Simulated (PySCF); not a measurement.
Run report: C$_{5}$H$_{5}$F$_{3}$O$_{2}$, NMR shielding calculation

The run: NMR shielding calculation of C$_{5}$H$_{5}$F$_{3}$O$_{2}$, SMILES C=C(C(=O)OC)C(F)(F)F. Method and program: GIAO PBE0/ANO-RCC-VDZP NMR shielding, non-relativistic, gas phase (PySCF 2.14.0).

The geometry comes from this level: GFN2-xTB. It belongs to a series of runs on one base structure; here: PBE0/ANO-RCC-VDZP; conv 1e-07. Figures and captions count atoms from 1; the log counts them from 0 in places.

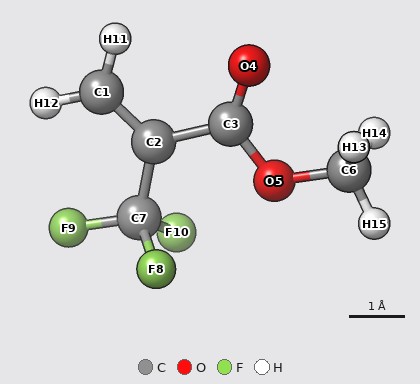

**Figure 1.** The structure as given in the input (ball-and-stick view, seen at a tilt; atoms are numbered from 1 in the order of the input).

### Results in brief

| quantity | value |
| --- | --- |
| outcome | converged |
| total energy | −643.047782 hartree |
| HOMO | −8.59 eV |
| LUMO | −1.94 eV |
| dipole moment | 1.06 D |
| isotropic shielding, C | 25.7 to 138.5 ppm |
| isotropic shielding, O | −49.5 to 155.0 ppm |
| isotropic shielding, F | 256.9 to 273.3 ppm |
| isotropic shielding, H | 24.4 to 28.0 ppm |
| hardware | 1 CPU thread, shared host |
| wall time | 51 s |
| peak memory | 0.79 GiB |

### Notes

Settings chosen away from the usual ones: PBE0/ANO-RCC-VDZP; conv 1e-07.

### Input
```
{"job": {"kind": "nmr", "xc": "PBE0", "basis": "ANO-RCC-VDZP", "pop": true, "scf": {"conv": 1e-07}}, "charge": 0, "multiplicity": 1}
C     -1.500707     1.798122    -0.263583
C     -0.901506     0.618315    -0.159446
C      0.559927     0.475079    -0.456288
O      1.255545     1.393675    -0.799626
O      0.974041    -0.774574    -0.288853
C      2.349413    -1.027853    -0.543809
C     -1.641098    -0.629206     0.251855
F     -1.141247    -1.179351     1.366959
F     -2.937433    -0.387269     0.501827
F     -1.613285    -1.575479    -0.697180
H     -0.920701     2.655596    -0.563470
H     -2.549076     1.934027    -0.059476
H      2.970851    -0.314622     0.000424
H      2.554763    -0.935410    -1.611787
H      2.536101    -2.043060    -0.205116
```

The first line tells a small driver script what to run in PySCF; the rest is the geometry in Å.

Launched with:
```bash
OMP_NUM_THREADS=1 python <driver script> task.json out
```

### The program's output
```
final grid: 140128 points
cycle   1  E = -642.7756998500  dE =  1.875e+00  |g| = 1.202e+00  |ddm| = 5.467e+00
cycle   2  E = -642.1781620402  dE =  5.975e-01  |g| = 2.183e+00  |ddm| = 2.523e+00
cycle   3  E = -643.0226377189  dE = -8.445e-01  |g| = 3.514e-01  |ddm| = 1.877e+00
cycle   4  E = -643.0454983274  dE = -2.286e-02  |g| = 1.100e-01  |ddm| = 3.907e-01
cycle   5  E = -643.0475705532  dE = -2.072e-03  |g| = 3.037e-02  |ddm| = 9.725e-02
cycle   6  E = -643.0477713203  dE = -2.008e-04  |g| = 7.176e-03  |ddm| = 3.062e-02
cycle   7  E = -643.0477805155  dE = -9.195e-06  |g| = 2.423e-03  |ddm| = 7.089e-03
cycle   8  E = -643.0477818047  dE = -1.289e-06  |g| = 5.997e-04  |ddm| = 2.482e-03
cycle   9  E = -643.0477818746  dE = -6.996e-08  |g| = 2.749e-04  |ddm| = 8.108e-04
converged SCF energy = -643.0477818746

GIAO shielding tensors (ppm)
atom      isotropic    diamagn.    paramagn.     s11        s22        s33       span
  0 C       52.592     249.187    -196.595    -62.360     37.921    182.216    244.576
  1 C       53.118     254.333    -201.215    -49.901     76.196    133.058    182.959
  2 C       25.737     251.629    -225.892    -68.381     68.200     77.392    145.773
  3 O      -49.483     402.173    -451.655   -309.040   -186.570    347.162    656.201
  4 O      155.042     394.787    -239.745    -16.943    233.396    248.674    265.618
  5 C      138.455     237.076     -98.621    109.675    122.838    182.852     73.177
  6 C       56.956     242.793    -185.837     47.343     56.815     66.710     19.367
  7 F      257.246     472.693    -215.447    178.217    255.342    338.180    159.964
  8 F      273.302     467.229    -193.927    195.171    277.400    347.335    152.164
  9 F      256.865     471.009    -214.144    177.559    254.669    338.367    160.808
 10 H       24.358      32.163      -7.805     21.581     23.542     27.950      6.369
 11 H       24.916      30.747      -5.831     21.239     24.112     29.398      8.159
 12 H       27.547      28.828      -1.282     23.944     25.641     33.055      9.111
 13 H       27.998      28.284      -0.285     24.358     25.585     34.053      9.694
 14 H       27.938      28.856      -0.918     23.954     26.839     33.021      9.067
```

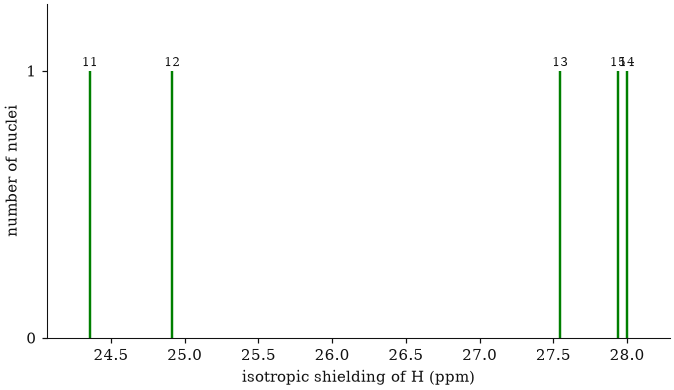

**Figure 2.** Isotropic shieldings of the hydrogen nuclei in this fixed geometry, labelled by atom number; shielding grows to the right, so chemical shift grows to the left. The least shielded is H11 (24.4 ppm), the most shielded H14 (28.0 ppm).

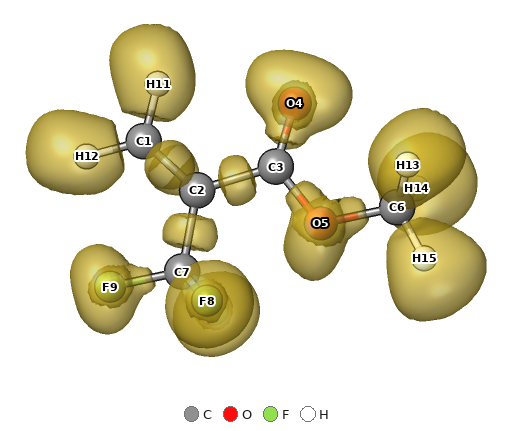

**Figure 3.** Isosurface of the ELF at 0.75 (yellow), seen face on. Core shells and regions of very low density are left out. Along the contacts the grid gives the following. C–O (1.20 Å): the ELF peaks at about 0.85 between the atoms; a double or triple bond. C–C (1.33 Å): the ELF peaks at about 0.95 between the atoms; a multiple bond by its length, whose ELF region spreads away from the axis.

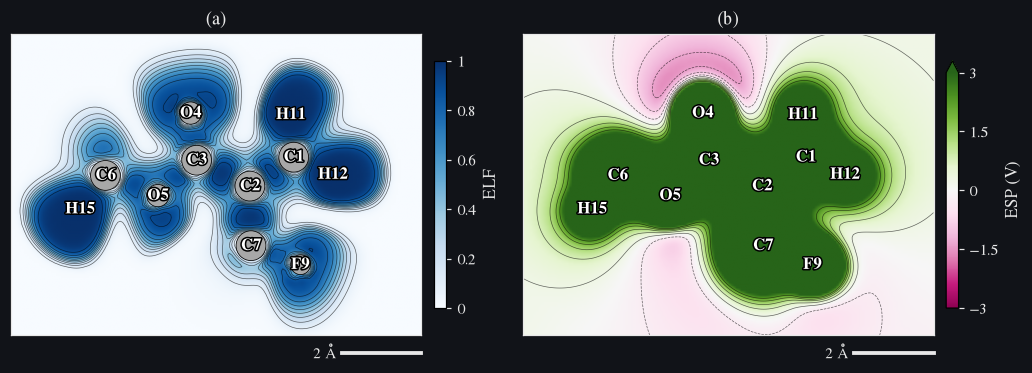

**Figure 4.** (a) ELF; (b) electrostatic potential on the plane of atoms C3, C2 and C7. Grey discs, where drawn, cover atomic cores. Atoms in the plane: C, O, F and H. C–O (1.20 Å): the ELF peaks at about 0.85 between the atoms (a multiple bond by its length, whose ELF region spreads away from the axis). C–C (1.33 Å): the ELF peaks at about 0.95 between the atoms (a double or triple bond).

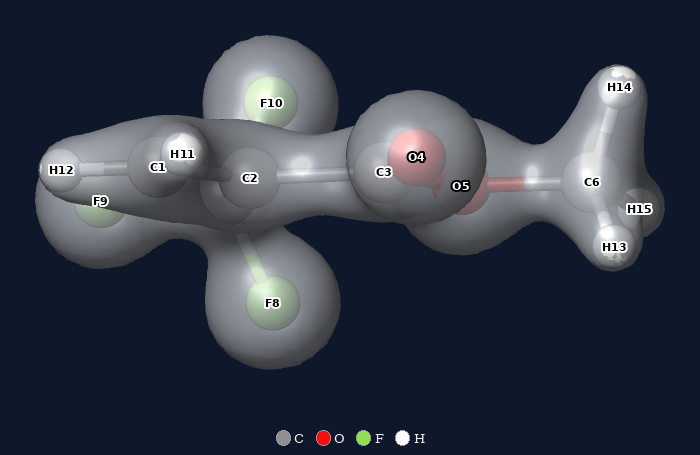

**Figure 5.** Isosurface of the electron density at 1 e/Å³ (grey), seen from the side. At this value the surface is in one piece. On the grid the lowest density along these lines, outside the cores, is 2.9 e/Å³ (C–O, 1.20 Å), 2.3 e/Å³ (C–C, 1.33 Å), 1.9 e/Å³ (C–F, 1.34 Å) and 2 e/Å³ (C–H, 1.08 Å).

Hardware: one thread of Arm Neoverse V2. The machine was shared with other jobs.
